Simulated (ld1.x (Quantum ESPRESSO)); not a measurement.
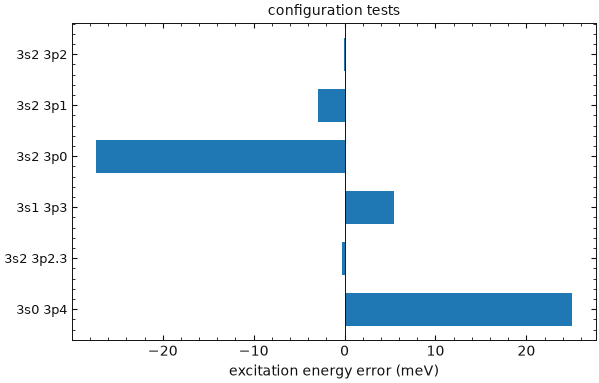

Fig. 1: Errors, all-electron minus pseudo, of the energies of valence configurations relative to the unpolarised reference 3s2 3p1.75. Not all tests gave a result: 1 of 7 tests not solved.

- Worst configuration: 3s2 3p0 (charge +2): the error is -27 meV on an all-electron energy of +22.50 eV relative to the reference, or 0.12 %.
- Configurations within 10 meV and within 50 meV: 4 and 6 of 6.
- Errors in meV: 3s2 3p2: -0.1; 3s2 3p1: -3.0; 3s2 3p0: -27; 3s1 3p3: +5.5; 3s2 3p2.3: -0.3; 3s0 3p4: +25. The potential isn't sound: its ghost test gives ghost state below the valence levels: s at -18.9 eV.

## Pseudopotential generation, with input and output: Si

Silicon (Si, Z = 14), core [Ne], reference valence 3s2 3p1.75 (an ion of charge +0.25), valence charge 4. Computed at this level: TM potential, PBE, scalar-relativistic, made with ld1.x (Quantum ESPRESSO) 7.5.

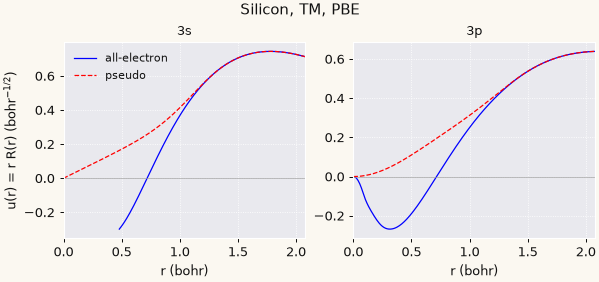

Fig. 2: Pseudo-waves (dashed) against the all-electron radial functions (solid). The innermost oscillations of some all-electron curves aren't drawn. Reference configuration 3s2 3p1.75.

- Matching radii: 3s at 1.40 bohr; 3p at 1.60 bohr. The curves merge smoothly, so the plot gives these only roughly.
- Nodes of the pseudo-waves: 3s has no node; 3p has no node.
- Cutoffs needed: 18 Ry (loose) and 70 Ry (tight), as the cutoffs, on a coarse ladder, from which the occupation-weighted sum of valence levels, in a spherical-Bessel basis at the reference potential, stays within 10 and 1 mRy of its value at 400 Ry.

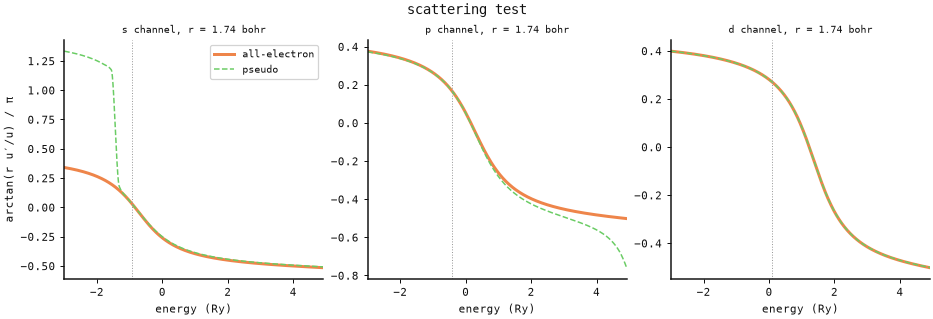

Fig. 3: Unwrapped phase arctan(r u′/u) in units of π against energy, all-electron (solid) and pseudo (dashed); the pseudo phase is matched to the all-electron one at the reference energy. Here u = r R(r). A near-vertical step is a level narrower than the spacing of the points behind the curves. The dotted line marks the reference energy of the channel.

- First channel to depart above its reference energy: the p channel: its phase error passes 0.05 rad 1.2 Ry above its reference energy, while s stays within 0.05 rad to the top of the range.
- Ghost states: Going away from the reference energies, the phases part by more than π/2 in: s at about -1.4 Ry (below its reference energy, pseudo phase higher, at the flagged ghost). Such a step is either a state that only one of the two atoms has or an ordinary level shifted in energy. The separate test gives: ghost state below the valence levels: s at -18.9 eV.

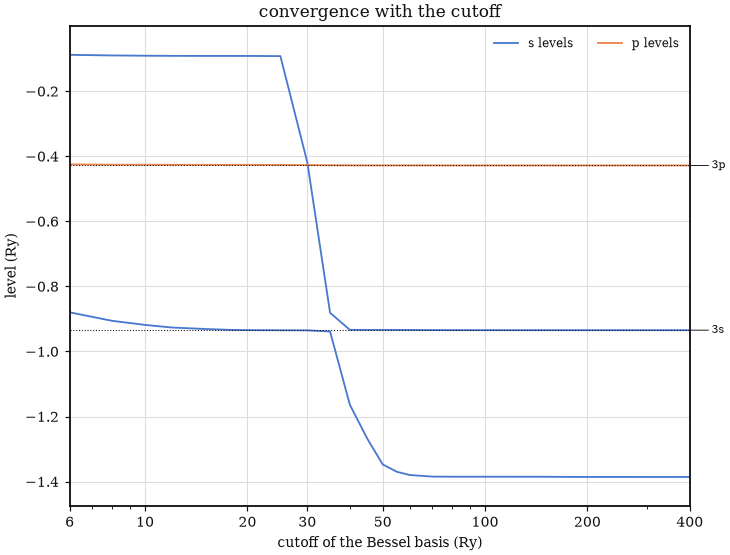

Fig. 4: The pseudo-atom Hamiltonian at the reference potential is diagonalised in spherical Bessel functions (20 bohr box) up to the cutoff. Curves: the lowest levels of each channel that holds a bound state. Dotted lines: the all-electron valence levels.

- Ghost states: ghost state below the valence levels: s at -18.9 eV. A ghost is a state of the pseudo-atom that lies below a valence level of its channel, or is bound in a channel without one, and matches no all-electron valence level; bound levels above the valence ones can be real empty states. In Ry: s -1.39.
- Onset of the ghost: the lowest s curve lies clearly below the lowest valence level of its channel from about 40 Ry on and ends at -1.39 Ry. A test at a low cutoff would miss it.
- All-electron valence levels: 3s: -0.93 Ry; 3p: -0.43 Ry.

Input and output of the run follow.

Input:
```
 &input
   title='Si', zed=14., rel=1, dft='PBE', iswitch=3,
   config='[Ne] 3s2 3p1.75 3d-2',
   nld=3, rlderiv=1.75, eminld=-3.0, emaxld=5.0, deld=0.02
 /
 &inputp
   pseudotype=2, tm=.true., lloc=2,
   nlcc=.false.,
   file_pseudopw='Si.UPF', file_wfcaegen='ae.wfc', file_wfcncgen='nc.wfc', file_beta='beta', file_chi='chi'
 /
3
3S  1  0   2.00   0.00  1.40  1.40  0.0
3P  2  1   1.75   0.00  1.60  1.60  0.0
3D  3  2  -2.00   0.10  1.25  1.25  0.0
 &test
   configts(1)='3s2 3p1.75'
 /
```

Input of the test run:
```
 &input
   title='Si', zed=14., rel=1, dft='PBE', iswitch=2,
   config='[Ne] 3s2 3p1.75 3d-2'
 /
 &test
   file_pseudo='Si.UPF', nconf=8,
   configts(1)='3s2 3p1.75',
   configts(2)='3s2 3p2',
   configts(3)='3s2 3p1',
   configts(4)='3s2 3p0',
   configts(5)='3s1 3p3',
   configts(6)='3s2 3p2.3',
   configts(7)='3s1 3p0',
   configts(8)='3s0 3p4'
 /
```

Launched with:
```bash
ld1.x < Si.in > Si.out
```

Log:
```
     Program LD1 v.7.5
     --------------------------- All-electron run ----------------------------

     Si
     scalar relativistic calculation

     atomic number is 14.00
     dft =PBE   lsd =0 sic =0 latt =0  beta=0.20 tr2=1.0E-14
     Exchange-correlation= PBE
                           (   1   4   3   4   0   0   0)
     mesh =1141 r(mesh) = 100.57892 a.u. xmin = -7.00 dx = 0.01250
     1 Ry =  13.60569312 eV, c = 137.03599908

     n l     nl                  e(Ry)          e(Ha)          e(eV)
     1 0     1S 1( 2.00)      -131.4225       -65.7113     -1788.0946
     2 0     2S 1( 2.00)       -10.4097        -5.2048      -141.6307
     2 1     2P 1( 6.00)        -7.1802        -3.5901       -97.6921
     3 0     3S 1( 2.00)        -0.9345        -0.4673       -12.7150
     3 1     3P 1( 1.75)        -0.4282        -0.2141        -5.8254

     final scf error:  2.7E-15 reached in  28 iterations

     Etot =    -579.584034 Ry,    -289.792017 Ha,   -7885.642499 eV

     Ekin =     581.024529 Ry,     290.512265 Ha,    7905.241444 eV
     Encl =   -1381.608309 Ry,    -690.804155 Ha,  -18797.738673 eV
     Eh   =     262.194195 Ry,     131.097098 Ha,    3567.333759 eV
     Exc  =     -41.194449 Ry,     -20.597224 Ha,    -560.479029 eV

     normalization and overlap integrals

     s(1S/1S) =  1.000000  <r> =   0.1113  <r2> =    0.0167  r(max) =   0.0723
     s(2S/2S) =  1.000000  <r> =   0.5679  <r2> =    0.3856  r(max) =   0.4543
     s(2P/2P) =  1.000000  <r> =   0.5376  <r2> =    0.3648  r(max) =   0.3861
     s(3S/3S) =  1.000000  <r> =   2.1377  <r2> =    5.3104  r(max) =   1.7744
     s(3P/3P) =  1.000000  <r> =   2.6932  <r2> =    8.6571  r(max) =   2.1137

     ------------------------ End of All-electron run ------------------------

     --------------------- Generating NC pseudopotential ---------------------

      Generating local pot.: lloc=2, matching radius rcloc =   1.2500

      Wfc   3S  rcut= 1.399  Using Troullier-Martins method

      Wfc   3P  rcut= 1.586  Using Troullier-Martins method

     ------------------- End of pseudopotential generation -------------------

     --------------------------- All-electron run ----------------------------

     Si
     scalar relativistic calculation

     atomic number is 14.00
     dft =PBE   lsd =0 sic =0 latt =0  beta=0.20 tr2=1.0E-14
     Exchange-correlation= PBE
                           (   1   4   3   4   0   0   0)
     mesh =1141 r(mesh) = 100.57892 a.u. xmin = -7.00 dx = 0.01250
     1 Ry =  13.60569312 eV, c = 137.03599908

     n l     nl                  e(Ry)          e(Ha)          e(eV)
     1 0     1S 1( 2.00)      -131.4225       -65.7113     -1788.0946
     2 0     2S 1( 2.00)       -10.4097        -5.2048      -141.6307
     2 1     2P 1( 6.00)        -7.1802        -3.5901       -97.6921
     3 0     3S 1( 2.00)        -0.9345        -0.4673       -12.7150
     3 1     3P 1( 1.75)        -0.4282        -0.2141        -5.8254

     final scf error:  2.7E-15 reached in  28 iterations

     Etot =    -579.584034 Ry,    -289.792017 Ha,   -7885.642499 eV

     Ekin =     581.024529 Ry,     290.512265 Ha,    7905.241444 eV
     Encl =   -1381.608309 Ry,    -690.804155 Ha,  -18797.738673 eV
     Eh   =     262.194195 Ry,     131.097098 Ha,    3567.333759 eV
     Exc  =     -41.194449 Ry,     -20.597224 Ha,    -560.479029 eV

     normalization and overlap integrals

     s(1S/1S) =  1.000000  <r> =   0.1113  <r2> =    0.0167  r(max) =   0.0723
     s(2S/2S) =  1.000000  <r> =   0.5679  <r2> =    0.3856  r(max) =   0.4543
     s(2P/2P) =  1.000000  <r> =   0.5376  <r2> =    0.3648  r(max) =   0.3861
     s(3S/3S) =  1.000000  <r> =   2.1377  <r2> =    5.3104  r(max) =   1.7744
     s(3P/3P) =  1.000000  <r> =   2.6932  <r2> =    8.6571  r(max) =   2.1137

     ------------------------ End of All-electron run ------------------------

     Computing logarithmic derivative in   1.74144
     Computing logarithmic derivative in   1.74144
     Computing the partial wave expansion
     R is outside the sphere for l=    0 j= 0.00
     R is outside the sphere for l=    1 j= 0.00
       no projector for channel:   2

     ---------------------- Testing the pseudopotential ----------------------

     Si
     scalar relativistic calculation

     atomic number is 14.00   valence charge is  4.00
     dft =PBE   lsd =0 sic =0 latt =0  beta=0.20 tr2=1.0E-14
     mesh =1141 r(mesh) = 100.57892 xmin = -7.00 dx = 0.01250

     n l     nl             e AE (Ry)        e PS (Ry)    De AE-PS (Ry)
     1 0     3S   1( 2.00)       -0.93453       -0.93453       -0.00000
     2 1     3P   1( 1.75)       -0.42816       -0.42816       -0.00000

     eps = 1.7E-15  iter =  6

     Etot =    -579.584034 Ry,    -289.792017 Ha,   -7885.642499 eV
     Etotps =    -7.393708 Ry,      -3.696854 Ha,    -100.596516 eV

     Ekin =       2.468907 Ry,       1.234454 Ha,      33.591195 eV
     Encl =     -15.370125 Ry,      -7.685063 Ha,    -209.121208 eV
     Ehrt =       5.318059 Ry,       2.659030 Ha,      72.355882 eV
     Ecxc =      -1.865367 Ry,      -0.932684 Ha,     -25.379615 eV
     Epseu=       2.054819 Ry,       1.027409 Ha,      27.957230 eV

     ---------------------- End of pseudopotential test ----------------------
```

Output of the test run (extracts):
```
     ---------------------- Testing the pseudopotential ----------------------

     Si
     scalar relativistic calculation

     atomic number is 14.00   valence charge is  4.00
     dft =PBE   lsd =0 sic =0 latt =0  beta=0.20 tr2=1.0E-14
     mesh =1141 r(mesh) = 100.57892 xmin = -7.00 dx = 0.01250

     n l     nl             e AE (Ry)        e PS (Ry)    De AE-PS (Ry)
     1 0     3S   1( 2.00)       -0.93453       -0.93453       -0.00000
     2 1     3P   1( 1.75)       -0.42816       -0.42816       -0.00000

     eps = 8.2E-16  iter =  8

     Etot =    -579.584034 Ry,    -289.792017 Ha,   -7885.642499 eV
     Etotps =    -7.393708 Ry,      -3.696854 Ha,    -100.596516 eV

     Ekin =       2.468907 Ry,       1.234454 Ha,      33.591195 eV
     Encl =     -15.370125 Ry,      -7.685063 Ha,    -209.121210 eV
     Ehrt =       5.318059 Ry,       2.659030 Ha,      72.355882 eV
     Ecxc =      -1.865367 Ry,      -0.932684 Ha,     -25.379615 eV
     Epseu=       2.054819 Ry,       1.027409 Ha,      27.957232 eV

     ---------------------- End of pseudopotential test ----------------------

     ---------------------- Testing the pseudopotential ----------------------

     Si
     scalar relativistic calculation

     atomic number is 14.00   valence charge is  4.00
     dft =PBE   lsd =0 sic =0 latt =0  beta=0.20 tr2=1.0E-14
     mesh =1141 r(mesh) = 100.57892 xmin = -7.00 dx = 0.01250

     n l     nl             e AE (Ry)        e PS (Ry)    De AE-PS (Ry)
     1 0     3S   1( 2.00)       -0.79473       -0.79468       -0.00004
     2 1     3P   1( 2.00)       -0.29996       -0.29990       -0.00006

     eps = 4.1E-15  iter = 17

     Etot =    -579.674871 Ry,    -289.837436 Ha,   -7886.878407 eV
     Etotps =    -7.484539 Ry,      -3.742270 Ha,    -101.832346 eV
     dEtot_ae =      -0.090838 Ry
     dEtot_ps =      -0.090832 Ry,   Delta E=      -0.000006 Ry

     Ekin =       2.550961 Ry,       1.275481 Ha,      34.707597 eV
     Encl =     -16.004646 Ry,      -8.002323 Ha,    -217.754302 eV
     Ehrt =       5.868683 Ry,       2.934342 Ha,      79.847500 eV
     Ecxc =      -1.967462 Ry,      -0.983731 Ha,     -26.768683 eV
     Epseu=       2.067924 Ry,       1.033962 Ha,      28.135541 eV

     ---------------------- End of pseudopotential test ----------------------

     ---------------------- Testing the pseudopotential ----------------------

     Si
     scalar relativistic calculation

     atomic number is 14.00   valence charge is  4.00
     dft =PBE   lsd =0 sic =0 latt =0  beta=0.20 tr2=1.0E-14
     mesh =1141 r(mesh) = 100.57892 xmin = -7.00 dx = 0.01250

     n l     nl             e AE (Ry)        e PS (Ry)    De AE-PS (Ry)
     1 0     3S   1( 2.00)       -1.39899       -1.39937        0.00038
     2 1     3P   1( 1.00)       -0.85670       -0.85736        0.00067

     eps = 1.6E-15  iter = 20

     Etot =    -579.105988 Ry,    -289.552994 Ha,   -7879.138356 eV
     Etotps =    -6.915444 Ry,      -3.457722 Ha,     -94.089411 eV
     dEtot_ae =       0.478046 Ry
     dEtot_ps =       0.478263 Ry,   Delta E=      -0.000218 Ry

     Ekin =       2.099882 Ry,       1.049941 Ha,      28.570344 eV
     Encl =     -13.154184 Ry,      -6.577092 Ha,    -178.971795 eV
     Ehrt =       3.698942 Ry,       1.849471 Ha,      50.326674 eV
     Ecxc =      -1.519977 Ry,      -0.759988 Ha,     -20.680340 eV
     Epseu=       1.959893 Ry,       0.979947 Ha,      26.665705 eV

     ---------------------- End of pseudopotential test ----------------------

     ---------------------- Testing the pseudopotential ----------------------

     Si
     scalar relativistic calculation

     atomic number is 14.00   valence charge is  4.00
     dft =PBE   lsd =0 sic =0 latt =0  beta=0.20 tr2=1.0E-14
     mesh =1141 r(mesh) = 100.57892 xmin = -7.00 dx = 0.01250

     n l     nl             e AE (Ry)        e PS (Ry)    De AE-PS (Ry)
     1 0     3S   1( 2.00)       -2.09735       -2.09875        0.00140
     2 1     3P   1( 0.00)       -1.50702       -1.51008        0.00307

     eps = 5.2E-15  iter = 32

     Etot =    -577.930541 Ry,    -288.965270 Ha,   -7863.145587 eV
     Etotps =    -5.738204 Ry,      -2.869102 Ha,     -78.072242 eV
     dEtot_ae =       1.653493 Ry
     dEtot_ps =       1.655504 Ry,   Delta E=      -0.002011 Ry

     Ekin =       1.319821 Ry,       0.659911 Ha,      17.957080 eV
     Encl =      -9.544201 Ry,      -4.772100 Ha,    -129.855464 eV
     Ehrt =       1.828494 Ry,       0.914247 Ha,      24.877927 eV
     Ecxc =      -1.006714 Ry,      -0.503357 Ha,     -13.697046 eV
     Epseu=       1.664396 Ry,       0.832198 Ha,      22.645261 eV

     ---------------------- End of pseudopotential test ----------------------

     ---------------------- Testing the pseudopotential ----------------------

     Si
     scalar relativistic calculation

     atomic number is 14.00   valence charge is  4.00
     dft =PBE   lsd =0 sic =0 latt =0  beta=0.20 tr2=1.0E-14
     mesh =1141 r(mesh) = 100.57892 xmin = -7.00 dx = 0.01250

     n l     nl             e AE (Ry)        e PS (Ry)    De AE-PS (Ry)
     1 0     3S   1( 1.00)       -0.84977       -0.84850       -0.00127
     2 1     3P   1( 3.00)       -0.34314       -0.34284       -0.00030

     eps = 9.4E-15  iter = 25

     Etot =    -579.174028 Ry,    -289.587014 Ha,   -7880.064086 eV
     Etotps =    -6.984103 Ry,      -3.492052 Ha,     -95.023569 eV
     dEtot_ae =       0.410006 Ry
     dEtot_ps =       0.409604 Ry,   Delta E=       0.000402 Ry

     Ekin =       2.951188 Ry,       1.475594 Ha,      40.152954 eV
     Encl =     -15.428238 Ry,      -7.714119 Ha,    -209.911873 eV
     Ehrt =       5.661491 Ry,       2.830746 Ha,      77.028513 eV
     Ecxc =      -1.900096 Ry,      -0.950048 Ha,     -25.852124 eV
     Epseu=       1.731552 Ry,       0.865776 Ha,      23.558962 eV

     ---------------------- End of pseudopotential test ----------------------

     ---------------------- Testing the pseudopotential ----------------------

     Si
     scalar relativistic calculation

     atomic number is 14.00   valence charge is  4.00
     dft =PBE   lsd =0 sic =0 latt =0  beta=0.20 tr2=1.0E-14
     mesh =1141 r(mesh) = 100.57892 xmin = -7.00 dx = 0.01250

     n l     nl             e AE (Ry)        e PS (Ry)    De AE-PS (Ry)
     1 0     3S   1( 2.00)       -0.63967       -0.63962       -0.00004
     2 1     3P   1( 2.30)       -0.15822       -0.15816       -0.00006

     eps = 4.5E-15  iter = 18

     Etot =    -579.743236 Ry,    -289.871618 Ha,   -7887.808558 eV
     Etotps =    -7.552888 Ry,      -3.776444 Ha,    -102.762280 eV
     dEtot_ae =      -0.159202 Ry
     dEtot_ps =      -0.159181 Ry,   Delta E=      -0.000022 Ry

     Ekin =       2.622095 Ry,       1.311048 Ha,      35.675426 eV
     Encl =     -16.687179 Ry,      -8.343589 Ha,    -227.040630 eV
     Ehrt =       6.516392 Ry,       3.258196 Ha,      88.660036 eV
     Ecxc =      -2.077886 Ry,      -1.038943 Ha,     -28.271079 eV
     Epseu=       2.073688 Ry,       1.036844 Ha,      28.213967 eV

     ---------------------- End of pseudopotential test ----------------------

     ---------------------- Testing the pseudopotential ----------------------

     Si
     scalar relativistic calculation

     atomic number is 14.00   valence charge is  4.00
     dft =PBE   lsd =0 sic =0 latt =0  beta=0.20 tr2=1.0E-14
     mesh =1141 r(mesh) = 100.57892 xmin = -7.00 dx = 0.01250

     n l     nl             e AE (Ry)        e PS (Ry)    De AE-PS (Ry)
     1 0     3S   1( 1.00)       -2.90231       -3.65106        0.74875  !
     2 1     3P   1( 0.00)       -2.26278       -2.66367        0.40090  !

     eps = 4.4E-16  iter = 44

     Etot =    -575.433693 Ry,    -287.716847 Ha,   -7829.174246 eV
     Etotps =    -3.651064 Ry,      -1.825532 Ha,     -49.675257 eV
     dEtot_ae =       4.150340 Ry
     dEtot_ps =       3.742644 Ry,   Delta E=       0.407697 Ry

     Ekin =      -3.651064 Ry,      -1.825532 Ha,     -49.675257 eV
     Encl =       0.000000 Ry,       0.000000 Ha,       0.000000 eV
     Ehrt =       0.000000 Ry,       0.000000 Ha,       0.000000 eV
     Ecxc =       0.000000 Ry,       0.000000 Ha,       0.000000 eV

     ---------------------- End of pseudopotential test ----------------------

     ---------------------- Testing the pseudopotential ----------------------

     Si
     scalar relativistic calculation

     atomic number is 14.00   valence charge is  4.00
     dft =PBE   lsd =0 sic =0 latt =0  beta=0.20 tr2=1.0E-14
     mesh =1141 r(mesh) = 100.57892 xmin = -7.00 dx = 0.01250

     n l     nl             e AE (Ry)        e PS (Ry)    De AE-PS (Ry)
     1 0     3S   1( 0.00)       -0.89898       -0.89661       -0.00236
     2 1     3P   1( 4.00)       -0.38210       -0.38146       -0.00065

     eps = 3.0E-16  iter = 11

     Etot =    -578.662175 Ry,    -289.331088 Ha,   -7873.099979 eV
     Etotps =    -6.473686 Ry,      -3.236843 Ha,     -88.078986 eV
     dEtot_ae =       0.921858 Ry
     dEtot_ps =       0.920022 Ry,   Delta E=       0.001837 Ry

     Ekin =       3.391918 Ry,       1.695959 Ha,      46.149393 eV
     Encl =     -14.845487 Ry,      -7.422744 Ha,    -201.983144 eV
     Ehrt =       5.487251 Ry,       2.743626 Ha,      74.657855 eV
     Ecxc =      -1.847169 Ry,      -0.923585 Ha,     -25.132018 eV
     Epseu=       1.339802 Ry,       0.669901 Ha,      18.228928 eV

     ---------------------- End of pseudopotential test ----------------------
```

Key numbers:

- outcome: generated, with a ghost state
- cutoffs needed: 18 Ry and 70 Ry (the cutoffs, on a coarse ladder, from which the occupation-weighted sum of valence levels, in a spherical-Bessel basis at the reference potential, stays within 10 and 1 mRy of its value at 400 Ry); ghost states and empty shells don't enter this sum
- ghost test: ghost state below the valence levels: s at -18.9 eV (spherical-Bessel basis up to 400 Ry, 20 bohr box)
- configuration tests: 1 of 7 tests not solved
- largest excitation error among the tests solved: -27 meV (all-electron minus pseudo) for 3s2 3p0
- range over which the phases arctan(r u′/u) at the test radius agree within 0.05 rad (a looser test near the poles than one of phase shifts): s: from about -1.3 Ry upwards; p: up to about 0.8 Ry; d: over the whole range computed
- hardware: 1 CPU thread, shared host
- wall time: 1.9 s

Notes:

The potential has a bound ghost state, so it can't be used as it stands.
